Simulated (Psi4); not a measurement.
# CH5N (SMILES CN) at 5 levels

Wanted: a comparison of 5 runs (HF/def2-SVP, B3LYP/6-31G, B3LYP/6-31G*, B97-3c/def2-mTZVP, PBE0/def2-SVP) of CH5N. 

The calculation is run with Psi4 1.11.

## (1) The system as given

CH5N: 7 atoms, total charge 0, spin state singlet. SMILES: `CN`. The coordinates come from a PBE0-D4/def2-TZVP relaxation.

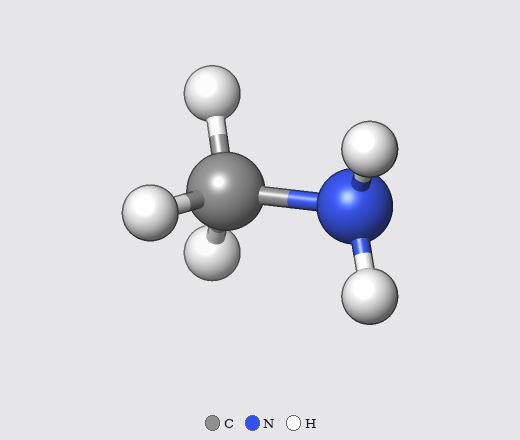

The structure, seen from a chosen angle (carbon grey, nitrogen blue, hydrogen white).

## (2) A single-point energy at HF/def2-SVP (run 1)

Contents of calc.in:

```
memory 1600 mb

molecule system {
  0 1
  C
  N 1 1.452965
  H 1 1.099826 2 115.35561
  H 1 1.092377 3 107.73623 2 122.46097
  H 1 1.092331 4 106.94629 3 -115.59514
  H 2 1.011827 1 110.64771 5 -179.34126
  H 2 1.011904 6 106.74206 1 120.44871
  units angstrom
  symmetry c1
  no_reorient
  no_com
}

set {
  puream        true
  e_convergence 1e-09
  d_convergence 1e-08
  scf_type      pk
}

result, w = energy('scf/def2-SVP', return_wfn=True)
oeprop(w, 'LOWDIN_CHARGES', 'QUADRUPOLE', 'WIBERG_LOWDIN_INDICES')
print_variables()
```

Command:

```bash
$ psi4 -i calc.in -o calc.out -n 1
```

calc.out:

```text
[...]
  Running in c1 symmetry.
[...]
  Nuclear repulsion =   42.140878594563347
[...]
  Multiplicity = 1
[...]
  Nalpha       = 9
  Nbeta        = 9
[...]
    Number of basis functions: 53
[...]
   @RHF iter   1:   -95.06443355301876   -4.62089e-01   7.11131e-03 DIIS/ADIIS
[...]
   @RHF iter  11:   -95.14543272830814   -1.27898e-12   2.64668e-09 DIIS
[...]
    Orbital Energies [Eh]
    ---------------------
    Doubly Occupied:
       1A    -15.532541     2A    -11.245498     3A     -1.153834
       4A     -0.882647     5A     -0.659408     6A     -0.602208
       7A     -0.557129     8A     -0.513676     9A     -0.385085
[...]
  @RHF Final Energy:   -95.14543272830814
   => Energetics <=
    Nuclear Repulsion Energy =             42.1408785945633468
    One-Electron Energy =                -211.5085705992966894
    Two-Electron Energy =                  74.2222592764251914
    Total Energy =                        -95.1454327283081369
[...]
 Multipole Moments:
 ------------------------------------------------------------------------------------
     Multipole            Electronic (a.u.)      Nuclear  (a.u.)        Total (a.u.)
 ------------------------------------------------------------------------------------
 L = 1.  Multiply by 2.5417464519 to convert [e a0] to [Debye]
 Dipole X            :          0.0001013           -0.0001713           -0.0000700
 Dipole Y            :         -0.1510062            0.6973995            0.5463933
 Dipole Z            :          1.0258851           -1.1706393           -0.1447542
 Magnitude           :                                                    0.5652427
 L = 2.  Multiply by 1.3450342976 to convert [e a0^2] to [Debye ang]
 Quadrupole XX       :        -19.5344076           10.2127032           -9.3217045
 Quadrupole XY       :         -0.0002796            0.0003893            0.0001097
[...]
```

Run time: 1.3 s. Hardware: 1 thread of Intel Xeon 6975P-C (Granite Rapids), shared host; peak memory 0.2 GiB.

## (3) Energy and forces at B3LYP/6-31G (run 2)

Contents of job.dat:

```
memory 1600 mb

molecule m {
  0 1
  C     -0.473800    -0.138400    -0.281500
  N      0.801600     0.390900     0.170500
  H     -0.984400    -0.806400     0.427500
  H     -0.327200    -0.690700    -1.212500
  H     -1.150500     0.689300    -0.505500
  H      1.448000    -0.360600     0.373500
  H      0.686300     0.915800     1.027900
  symmetry c1
}

set globals {
  basis                6-31G
  puream               true
  e_convergence        1e-09
  d_convergence        1e-08
  scf_type             pk
  dft_radial_points    99
  dft_spherical_points 590
}

e_tot, wfn = gradient('b3lyp', return_wfn=True)
oeprop(wfn, 'MULLIKEN_CHARGES', 'LOWDIN_CHARGES', 'DIPOLE', title='B3LYP')
```

Command:

```bash
$ psi4 -n 1 job.dat job.out
```

job.out, cut to the lines that bear on the results:

```text
[...]
  Running in c1 symmetry.
[...]
  Nuclear repulsion =   42.140878598199343
[...]
  Multiplicity = 1
[...]
  Nalpha       = 9
  Nbeta        = 9
[...]
    Number of basis functions: 28
[...]
   @RKS iter   1:   -95.58184494625402   -1.68401e-01   2.51582e-02 ADIIS/DIIS
[...]
   @RKS iter   9:   -95.82362875568379   -2.11742e-12   9.70166e-09 DIIS
[...]
  @RKS Final Energy:   -95.82362875568379
   => Energetics <=
    Nuclear Repulsion Energy =             42.1408785981993432
    One-Electron Energy =                -211.7465455361249838
    Two-Electron Energy =                  85.2975684788977588
    DFT Exchange-Correlation Energy =     -11.5155302966559159
    Empirical Dispersion Energy =           0.0000000000000000
    VV10 Nonlocal Energy =                  0.0000000000000000
    Total Energy =                        -95.8236287556837851
[...]
  -Total Gradient:
     Atom            X                  Y                   Z
    ------   -----------------  -----------------  -----------------
       1        0.008872086454     0.001068245100     0.008349762388
       2       -0.003601318058     0.002336650187    -0.008900739724
       3        0.002556243597     0.002417442920    -0.001766506219
       4        0.000313743949     0.001124731019     0.001548361034
       5        0.001611444995    -0.001030991602     0.000447641613
       6       -0.008611182316     0.003298253216     0.003348381583
       7       -0.001140763025    -0.009214177242    -0.003026903469
[...]
 Multipole Moments:
 ------------------------------------------------------------------------------------
     Multipole            Electronic (a.u.)      Nuclear  (a.u.)        Total (a.u.)
 ------------------------------------------------------------------------------------
 L = 1.  Multiply by 2.5417464519 to convert [e a0] to [Debye]
 Dipole X            :          0.8889379           -1.0956830           -0.2067451
 Dipole Y            :          0.3919484           -0.7749266           -0.3829782
 Dipole Z            :          0.2702679            0.2360722            0.5063401
 Magnitude           :                                                    0.6676797
[...]
  Mulliken Charges: (a.u.)
   Center  Symbol    Alpha    Beta     Spin     Total
       1     C     3.13951  3.13951  0.00000 -0.27902
       2     N     3.83287  3.83287  0.00000 -0.66575
       3     H     0.44569  0.44569  0.00000  0.10863
[...]
```

It took 5.1 s on 1 thread of Intel Xeon 6975P-C (Granite Rapids), shared host; peak memory 0.55 GiB.

Runs 3 to 4 aren't shown in full; the table further down has their settings and results.

## (4) A single-point energy at PBE0/def2-SVP (run 5)

Contents of calc.dat:

```
memory 1600 mb

molecule system {
  C     -0.473800    -0.138400    -0.281500
  N      0.801600     0.390900     0.170500
  H     -0.984400    -0.806400     0.427500
  H     -0.327200    -0.690700    -1.212500
  H     -1.150500     0.689300    -0.505500
  H      1.448000    -0.360600     0.373500
  H      0.686300     0.915800     1.027900
  units angstrom
  symmetry c1
  no_reorient
  no_com
}

set basis def2-SVP
set puream true
set e_convergence 1e-09
set d_convergence 1e-08
set scf_type pk
set dft_radial_points 99
set dft_spherical_points 590

energy_value, wavefunction = energy("pbe0", return_wfn=True)
oeprop(wavefunction, "MAYER_INDICES", "DIPOLE", "MULLIKEN_CHARGES", title="PBE0")
print_variables()
```

Command:

```bash
$ psi4 calc.dat calc.out -n 1
```

calc.out:

```text
[...]
  Running in c1 symmetry.
[...]
  Nuclear repulsion =   42.140878598199343
[...]
  Multiplicity = 1
[...]
  Nalpha       = 9
  Nbeta        = 9
[...]
    Number of basis functions: 53
[...]
   @RKS iter   1:   -95.45022436286796   -2.10707e-01   1.25139e-02 ADIIS/DIIS
[...]
   @RKS iter  10:   -95.66642282613711   -2.27374e-13   2.08329e-09 DIIS
[...]
    Orbital Energies [Eh]
    ---------------------
    Doubly Occupied:
       1A    -14.360170     2A    -10.242373     3A     -0.884871
       4A     -0.666319     5A     -0.498236     6A     -0.449093
       7A     -0.411258     8A     -0.372683     9A     -0.237592
[...]
  @RKS Final Energy:   -95.66642282613711
   => Energetics <=
    Nuclear Repulsion Energy =             42.1408785981993432
    One-Electron Energy =                -211.7317529084422745
    Two-Electron Energy =                  84.6240677025367489
    DFT Exchange-Correlation Energy =     -10.6996162184309362
    Empirical Dispersion Energy =           0.0000000000000000
    VV10 Nonlocal Energy =                  0.0000000000000000
    Total Energy =                        -95.6664228261371079
[...]
 Multipole Moments:
 ------------------------------------------------------------------------------------
     Multipole            Electronic (a.u.)      Nuclear  (a.u.)        Total (a.u.)
 ------------------------------------------------------------------------------------
 L = 1.  Multiply by 2.5417464519 to convert [e a0] to [Debye]
 Dipole X            :         -4.7500193            4.6120656           -0.1379538
 Dipole Y            :         -3.4190138            3.1242842           -0.2947296
 Dipole Z            :          1.1410849           -0.7267887            0.4142962
 Magnitude           :                                                    0.5268189
[...]
  Mulliken Charges: (a.u.)
   Center  Symbol    Alpha    Beta     Spin     Total
       1     C     2.99932  2.99932  0.00000  0.00136
       2     N     3.65359  3.65359  0.00000 -0.30719
       3     H     0.49130  0.49130  0.00000  0.01739
       4     H     0.48027  0.48027  0.00000  0.03947
       5     H     0.48026  0.48026  0.00000  0.03948
       6     H     0.44763  0.44763  0.00000  0.10474
       7     H     0.44762  0.44762  0.00000  0.10475
   Total alpha =  9.00000, Total beta =  9.00000, Total charge = -0.00000
  Mayer Bond Indices:
[...]
```

Wall time 6.6 s (1 thread of Intel Xeon 6975P-C (Granite Rapids), shared host); peak memory 0.83 GiB.

## (5) All runs side by side

```
run                               level      task         integration grid  energy (Eh)  dipole moment (D)  HOMO energy (eV)  LUMO energy (eV)  wall time
  1                         HF/def2-SVP    energy                        –   -95.145433               1.44            -10.48              4.88      1.3 s
  2                         B3LYP/6-31G  gradient  99 radial × 590 angular   -95.823629               1.70             -5.90              2.26      5.1 s
  3  B3LYP/6-31G* (Cartesian functions)    energy  99 radial × 590 angular   -95.852995               1.41             -6.13              2.36      5.4 s
  4     B97-3c/def2-mTZVP (ddPCM water)    energy  75 radial × 302 angular   -95.814299               1.77             -5.39              0.81      8.1 s
  5                       PBE0/def2-SVP    energy  99 radial × 590 angular   -95.666423               1.34             -6.47              1.97      6.6 s
```

## (6) Summary of results

```
            quantity         value
 run 5: total energy  -95.66642 Eh
run 5: dipole moment        1.34 D
  run 5: HOMO energy      -6.47 eV
  run 5: LUMO energy       1.97 eV
run 5: HOMO–LUMO gap       8.44 eV
```

The dipole moment (its size) runs from 1.34 D (PBE0/def2-SVP) to 1.77 D (B97-3c/def2-mTZVP). The two ends differ in method and basis and solvent. The HOMO–LUMO gap runs from 6.20 eV (B97-3c/def2-mTZVP) to 15.36 eV (HF/def2-SVP). Totals of different functionals can't be ranked against each other. All runs together took 27 s, the longest 8.1 s.
